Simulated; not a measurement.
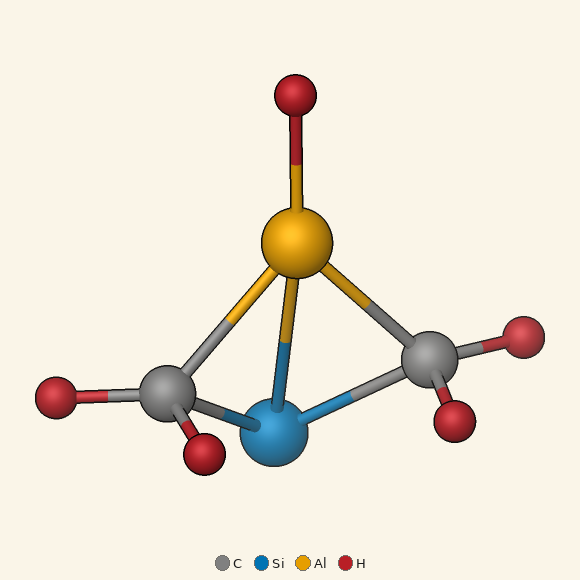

Every bond is drawn as one stick, whatever its order.

Computed geometry: PBE0-D4/def2-TZVP optimisation. No frequency run is at hand to confirm it as a minimum.

What is the molecular formula?

C2H5AlSi, 9 atoms: 2 carbon, 5 hydrogen, 1 aluminium and 1 silicon.

How many sets of symmetry-equivalent atoms are there?

6: 2 C, 1 Si, 1 Al, 2 H, 1 H, 2 H.

What is the point group of this geometry?

Cs.

The parts below concern this one geometry. Atoms keep their numbers from picture to picture.

Geometry

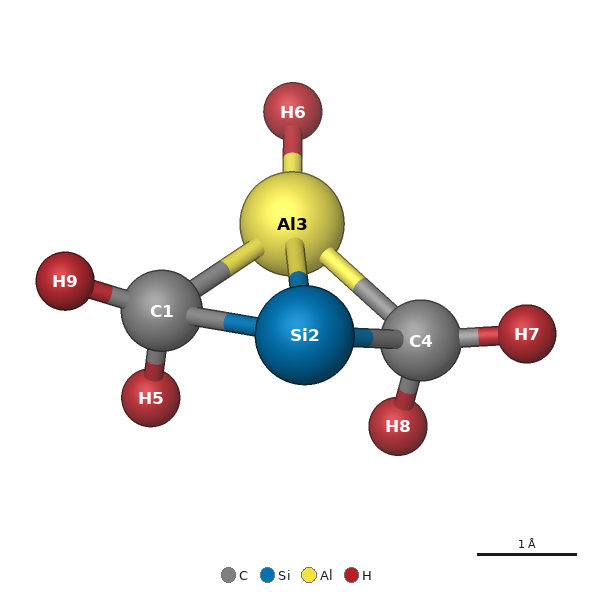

No frequency run is at hand to confirm it as a minimum.

Give these bond angles: C1–Si2–C4, C1–Si2–Al3, C1–Al3–C4, C1–Al3–Si2, Si2–Al3–H6, C1–Al3–H6, Si2–C1–Al3, Si2–C1–H9, Si2–C1–H5, Al3–C1–H9, Al3–C1–H5.

```csv
angle,degrees
C1–Si2–C4,89.4
C1–Si2–Al3,48.7
C1–Al3–C4,85.6
C1–Al3–Si2,46.5
Si2–Al3–H6,159.7
C1–Al3–H6,137.2
Si2–C1–Al3,84.7
Si2–C1–H9,121.5
Si2–C1–H5,110.4
Al3–C1–H9,132.6
Al3–C1–H5,94.4
```

Charges

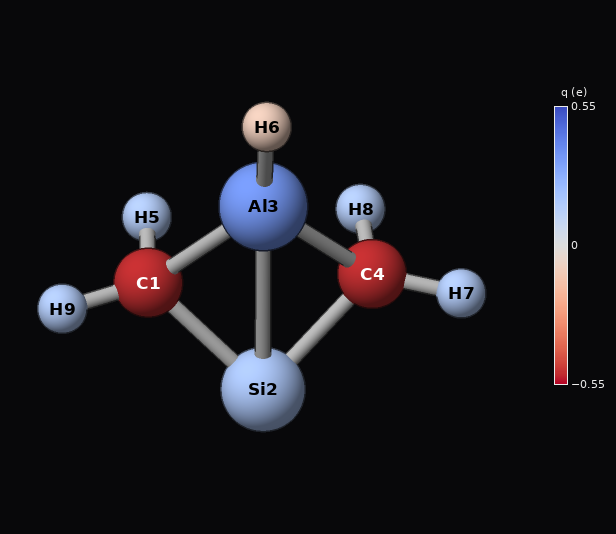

Atoms are coloured by their Mulliken charges. No frequency run is at hand to confirm it as a minimum. Level of theory: RKS PBE0-D4/def2-TZVP.

Give the Mulliken charges atom by atom.

| atom | value (e) |
| --- | --- |
| C1 | −0.50 |
| Si2 | 0.16 |
| Al3 | 0.34 |
| C4 | −0.50 |
| H5 | 0.14 |
| H6 | −0.09 |
| H7 | 0.15 |
| H8 | 0.14 |
| H9 | 0.15 |

Electronic properties

No frequency run is at hand to confirm it as a minimum. Level of theory: RKS PBE-D4/def2-TZVPP.

What is the dispersion correction?

−21.3 kJ/mol.

Dipole moment

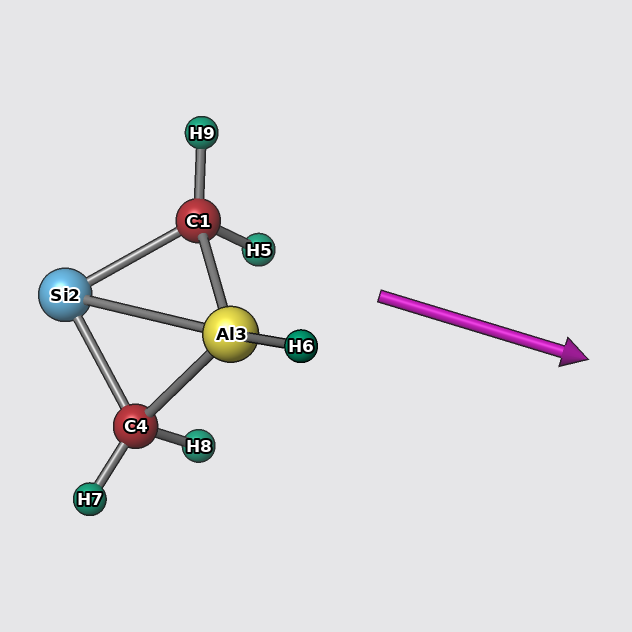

The arrow beside the molecule shows the direction of the dipole moment, from the negative to the positive end (its length means nothing). No frequency run is at hand to confirm it as a minimum. Properties computed with RKS PBE0-D4/def2-TZVP.

Estimate the dipole moment.

1.79 D; it points from the side of Si2 to the side of H6 (the outermost atoms at the two ends).

Mulliken values depend strongly on the basis set and can even reverse the polarity of a bond.

Wall times with 9 atoms in the input: PBE-D4/def2-TZVPP, 2.7 s; PBE0-D4/def2-TZVP, 33 s. They ran on 2 threads of Arm Neoverse V2. Launch command: `dft run in.yaml --threads 2 --pin off --events-out ev --progress --plain --max-ram 4352MiB`. This isn't a like-for-like benchmark. The hosts were shared, and the program was a development build.
